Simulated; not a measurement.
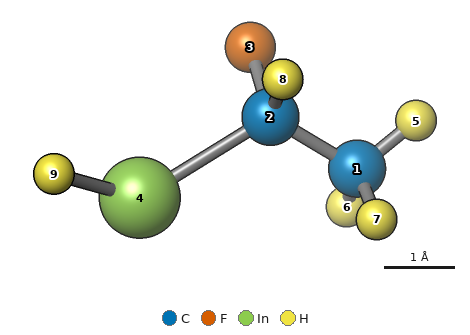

**Figure 1.** The starting structure (ball-and-stick view, seen at a tilt; atoms are numbered from 1 in the order of the input). Sticks mark near contacts.

Geometry relaxation, with input and output: C₂H₅FIn (part 1 of 2)

System: C₂H₅FIn, multiplicity 2.
Method: wB97X-V/def2-SVP, UKS, core potentials def2-SVP.

Figures and captions count atoms from 1; the log counts them from 0 in places.

The input:
```yaml
crystal:
  periodic: [false, false, false]
  atoms:
    - {symbol: C, position_ang: [-0.140800, 1.253600, -0.575200]}
    - {symbol: C, position_ang: [0.633800, 0.180000, 0.137200]}
    - {symbol: F, position_ang: [0.870200, 0.597100, 1.467800]}
    - {symbol: In, position_ang: [-0.385200, -1.745500, 0.423800]}
    - {symbol: H, position_ang: [0.391300, 2.210500, -0.541500]}
    - {symbol: H, position_ang: [-1.131900, 1.397600, -0.139100]}
    - {symbol: H, position_ang: [-0.271900, 0.979300, -1.626600]}
    - {symbol: H, position_ang: [1.621200, 0.055100, -0.315800]}
    - {symbol: H, position_ang: [0.493100, -3.231500, 0.406600]}
basis:
  gaussian: {orbitals: def2-SVP}
magnetization: {spin_polarized: true, initial_magnetization: 1}
hamiltonian: {xc: {name: wB97X-V}}
relax: {}
```

Command:
```bash
dft run in.yaml --threads 1 --pin off --max-ram 3480MiB --events-out events.jsonl --progress --plain --runs-dir runs
```

Log:
```
The last accepted step is kept in runs//last_step.txt (removed where the run ends without a failure and the disk answers)
Functional definition: wB97X-V
  name "wB97X-V"
  parameter omega = 0.3/bohr
  parameter cx = 0.167
  parameter cx1 = 0.603
  parameter cx2 = 1.194
  parameter css0 = 0.556
  parameter css1 = -0.257
  parameter cos0 = 1.219
  parameter cos1 = -1.850
  parameter b = 6.0
  parameter c = 0.01
  exchange = spin_sum(e_x_unif_sr(omega)*poly(b97_u_x, 1 - cx, cx1, cx2)) + cx*exact_x_sr(omega) + exact_x_lr(omega)
  correlation = spin_sum(e_c_pw_same_spin*poly(b97_u_same, css0, css1))
      + integral(e_c_pw_opposite_spin*poly(b97_u_opposite, cos0, cos1)) + vv10(b, c)
1109 factors; integrals over basis functions are off by at most 3.7e-4 eV
327 factors; integrals over basis functions are off by at most 1.9e-6 eV
mean field evaluation 1: about -10035.8480 eV, gradient 2.2e1 eV
mean field evaluation 2: about -10037.3016 eV, gradient 1.7e1 eV
mean field evaluation 4: about -10038.4830 eV, gradient 1.2e0 eV
mean field evaluation 8: about -10038.5192 eV, gradient 9.3e-2 eV
mean field evaluation 16: about -10038.5195 eV, gradient 4.3e-4 eV
mean field -10038.51946039 eV, -368.9087858163 hartree, gradient 3.1e-5 eV, S^2 0.754419; 0 other end points of the search recorded, 0 dependent functions left out
the calculation of the forces begins
reference -10038.51945971 eV, -368.9087857913 hartree; 24, 23 occupied and 69, 70 virtual orbitals, 1109 factors
relax step   1: F+E_penalty+E_count = -10038.51946039 eV  Δ(F+E_penalty+E_count) = +0.000e0 eV  max|allowed force component| = 4.434e-1 eV/Å  Δτ_max = 0.0000 Å  (38 SCF iters, accepted)
these checks for a lower state are left out or cut short: starts, cluster_reference, orbital_swaps, neighbouring_geometries, increment
1109 factors; integrals over basis functions are off by at most 4.1e-4 eV
327 factors; integrals over basis functions are off by at most 2.0e-6 eV
mean field -10038.54939127 eV, -368.9098857561 hartree, gradient 1.7e-5 eV, S^2 0.755929; 0 other end points of the search recorded, 0 dependent functions left out
[... from here on the field's lines of each further geometry are left out, up to the last ...]
relax step   2: F+E_penalty+E_count = -10038.54939127 eV  Δ(F+E_penalty+E_count) = -2.993e-2 eV  max|allowed force component| = 2.583e-1 eV/Å  Δτ_max = 0.0874 Å  (40 SCF iters, accepted)
relax step   3: F+E_penalty+E_count = -10038.55156719 eV  Δ(F+E_penalty+E_count) = -2.176e-3 eV  max|allowed force component| = 1.784e-1 eV/Å  Δτ_max = 0.0986 Å  (41 SCF iters, accepted)
relax step   4: F+E_penalty+E_count = -10038.55566151 eV  Δ(F+E_penalty+E_count) = -4.094e-3 eV  max|allowed force component| = 6.690e-2 eV/Å  Δτ_max = 0.0310 Å  (38 SCF iters, accepted)
relax step   5: F+E_penalty+E_count = -10038.55762503 eV  Δ(F+E_penalty+E_count) = -1.964e-3 eV  max|allowed force component| = 1.077e-1 eV/Å  Δτ_max = 0.0610 Å  (38 SCF iters, accepted)
relax step   6: F+E_penalty+E_count = -10038.56244717 eV  Δ(F+E_penalty+E_count) = -4.822e-3 eV  max|allowed force component| = 5.235e-2 eV/Å  Δτ_max = 0.1038 Å  (38 SCF iters, accepted)
relax step   7: F+E_penalty+E_count = -10038.55692387 eV  Δ(F+E_penalty+E_count) = +5.523e-3 eV  max|allowed force component| = 2.694e-1 eV/Å  Δτ_max = 0.1953 Å  (40 SCF iters, rejected (line search))
relax step   8: F+E_penalty+E_count = -10038.56513970 eV  Δ(F+E_penalty+E_count) = -2.693e-3 eV  max|allowed force component| = 8.586e-2 eV/Å  Δτ_max = 0.0977 Å  (40 SCF iters, accepted)
relax step   9: F+E_penalty+E_count = -10038.56605534 eV  Δ(F+E_penalty+E_count) = -9.156e-4 eV  max|allowed force component| = 9.378e-2 eV/Å  Δτ_max = 0.0806 Å  (40 SCF iters, accepted)
relax step  10: F+E_penalty+E_count = -10038.56696124 eV  Δ(F+E_penalty+E_count) = -9.059e-4 eV  max|allowed force component| = 3.745e-2 eV/Å  Δτ_max = 0.0066 Å  (37 SCF iters, accepted)
relax step  11: F+E_penalty+E_count = -10038.56733728 eV  Δ(F+E_penalty+E_count) = -3.760e-4 eV  max|allowed force component| = 1.203e-2 eV/Å  Δτ_max = 0.0270 Å  (36 SCF iters, accepted)
relax step  12: F+E_penalty+E_count = -10038.56747676 eV  Δ(F+E_penalty+E_count) = -1.395e-4 eV  max|allowed force component| = 1.104e-2 eV/Å  Δτ_max = 0.0295 Å  (34 SCF iters, accepted)
relax step  13: F+E_penalty+E_count = -10038.56748114 eV  Δ(F+E_penalty+E_count) = -4.379e-6 eV  max|allowed force component| = 1.501e-2 eV/Å  Δτ_max = 0.0225 Å  (34 SCF iters, accepted)
relax step  14: F+E_penalty+E_count = -10038.56749833 eV  Δ(F+E_penalty+E_count) = -1.719e-5 eV  max|allowed force component| = 1.883e-2 eV/Å  Δτ_max = 0.0180 Å  (35 SCF iters, accepted)
relax step  15: F+E_penalty+E_count = -10038.56752769 eV  Δ(F+E_penalty+E_count) = -2.937e-5 eV  max|allowed force component| = 1.020e-2 eV/Å  Δτ_max = 0.0129 Å  (34 SCF iters, accepted)
the calculation of the forces begins
reference -10038.56752963 eV, -368.9105523286 hartree; 24, 23 occupied and 69, 70 virtual orbitals, 1109 factors
relax step  16: F+E_penalty+E_count = -10038.56753064 eV  Δ(F+E_penalty+E_count) = -2.947e-6 eV  max|allowed force component| = 6.638e-3 eV/Å  Δτ_max = 0.0011 Å  (29 SCF iters, accepted)
1109 factors; integrals over basis functions are off by at most 3.7e-4 eV
327 factors; integrals over basis functions are off by at most 1.9e-6 eV
mean field evaluation 128: about -10038.5673 eV, gradient 9.5e-2 eV
```

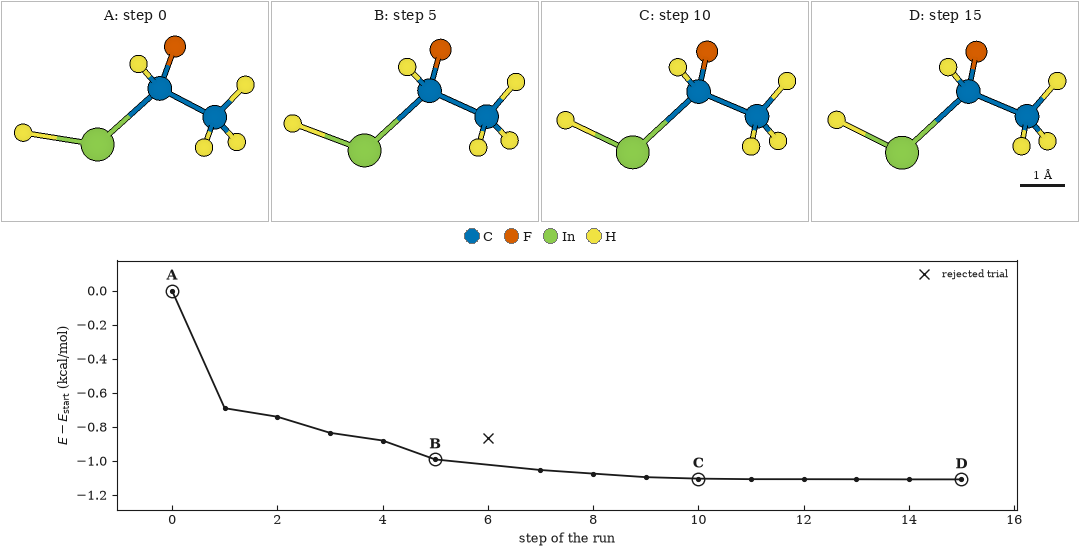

**Figure 2.** Frames of the relaxation (ball-and-stick view, seen at a tilt) above the curves, on which the letters mark them (the first geometry is step 0 here and step 1 in the log).

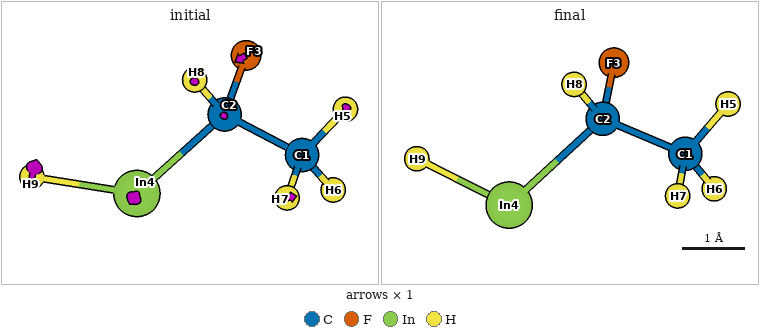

**Figure 3.** Before (left) and after (right) the relaxation, at one scale (ball-and-stick view, seen at a tilt). The pink arrows give the displacements, at true length. The atom that moves furthest after the best rigid fit is H9 (0.49 Å). By element the largest moves are H 0.49 Å, In 0.36 Å, F 0.23 Å, C 0.11 Å. Among the contacts that change: C2–In4 2.197 → 2.243 Å, In4–H9 1.726 → 1.768 Å, C2–H8 1.094 → 1.106 Å, C2–F3 1.414 → 1.403 Å. Among the angles that change: C2–In4–H9 121.1° → 115.7°, In4–C2–H8 111.9° → 109.1°. The energy falls by 1.11 kcal/mol in 15 geometry steps. Largest force component: 0.44 eV/Å at the start, 0.0066 eV/Å at the end. The line search rejected the trial step at point 6 (counted from 0) and went back. (Atoms are counted from 1 in the order of the input.)

```
mean field -10038.56753064 eV, -368.9105523656 hartree, gradient 3.5e-5 eV, S^2 0.756627; 1 other end points of the search recorded, 0 dependent functions left out
the calculation of the forces begins
reference -10038.56752963 eV, -368.9105523286 hartree; 24, 23 occupied and 69, 70 virtual orbitals, 1109 factors
Total energy: -10038.56752963 eV, -368.9105523286 hartree
Atom 0 at    -0.147205     1.308089    -0.555866 Å, force    -0.000035     0.001013    -0.001358 eV/Å
Atom 1 at     0.625125     0.145046     0.023215 Å, force     0.000589     0.000659     0.006638 eV/Å
Atom 2 at     0.868684     0.381532     1.384882 Å, force    -0.000982    -0.000822    -0.004538 eV/Å
Atom 3 at    -0.377252    -1.860269     0.094284 Å, force     0.000627    -0.001169     0.000091 eV/Å
Atom 4 at     0.405717     2.254077    -0.415849 Å, force    -0.000126    -0.000631    -0.000215 eV/Å
Atom 5 at    -1.135682     1.416679    -0.080646 Å, force    -0.000020     0.000140     0.000210 eV/Å
Atom 6 at    -0.305843     1.155710    -1.636452 Å, force    -0.000258     0.000068     0.000497 eV/Å
Atom 7 at     1.610045     0.041044    -0.469810 Å, force     0.000859     0.000025    -0.000899 eV/Å
Atom 8 at     0.536210    -3.145708     0.893443 Å, force    -0.000654     0.000718    -0.000425 eV/Å
Dipole moment:    -0.102612     0.045127    -0.384404 e Å
```

Trajectory as extended XYZ (Å, eV, eV/Å), 16 frames, from step=1 to step=16:
```
9
Properties=species:S:1:pos:R:3:forces:R:3 step=1 energy=-10038.51946
C    -0.1408    1.2536   -0.5752    0.0652  -0.0357  -0.0485
C     0.6338    0.1800    0.1372    0.0031   0.3951   0.4434
F     0.8702    0.5971    1.4678   -0.0549  -0.1125  -0.1061
In   -0.3852   -1.7455    0.4238   -0.4095  -0.0066   0.0578
H     0.3913    2.2105   -0.5415    0.1574   0.2707   0.0301
H    -1.1319    1.3976   -0.1391   -0.2976   0.0484   0.1462
H    -0.2719    0.9793   -1.6266   -0.0602  -0.0685  -0.3170
H     1.6212    0.0551   -0.3158    0.3454  -0.1258  -0.2203
H     0.4931   -3.2315    0.4066    0.2509  -0.3652   0.0145
9
Properties=species:S:1:pos:R:3:forces:R:3 step=2 energy=-10038.54939
C    -0.1402    1.2823   -0.5824   -0.0130  -0.0552  -0.0034
C     0.6163    0.1876    0.1303    0.0341   0.0464   0.2583
F     0.8549    0.5770    1.4663   -0.0458  -0.0548  -0.1776
In   -0.4036   -1.7848    0.4335   -0.0031  -0.0962  -0.0273
H     0.4126    2.2350   -0.5394    0.0464   0.0608   0.0163
H    -1.1346    1.4422   -0.1412   -0.0676   0.0198   0.0415
H    -0.2791    1.0159   -1.6423   -0.0063  -0.0164  -0.0592
H     1.6063    0.0313   -0.3296    0.0804  -0.0323  -0.0638
H     0.5473   -3.2903    0.4420   -0.0251   0.1279   0.0152
9
Properties=species:S:1:pos:R:3:forces:R:3 step=3 energy=-10038.55157
C    -0.1385    1.2819   -0.5802    0.0177   0.0332  -0.0008
C     0.6052    0.1712    0.1242   -0.0641   0.0528   0.1213
F     0.8490    0.5440    1.4604   -0.0175  -0.0313  -0.1191
In   -0.4531   -1.7890    0.4104    0.1784  -0.0569  -0.0460
H     0.4309    2.2278   -0.5284   -0.0129  -0.0049  -0.0055
H    -1.1317    1.4544   -0.1338    0.0223   0.0004  -0.0018
H    -0.2826    1.0258   -1.6444    0.0031   0.0034   0.0257
H     1.5936   -0.0023   -0.3419   -0.0328  -0.0326  -0.0066
H     0.6071   -3.2176    0.4709   -0.0942   0.0360   0.0328
```

Run time: a run of the calculation behind this (9 atoms in its input) took 5.5 min on one thread of Intel Xeon Platinum 8259CL (Skylake/Cascade Lake). The host was shared, and the program was a development build.
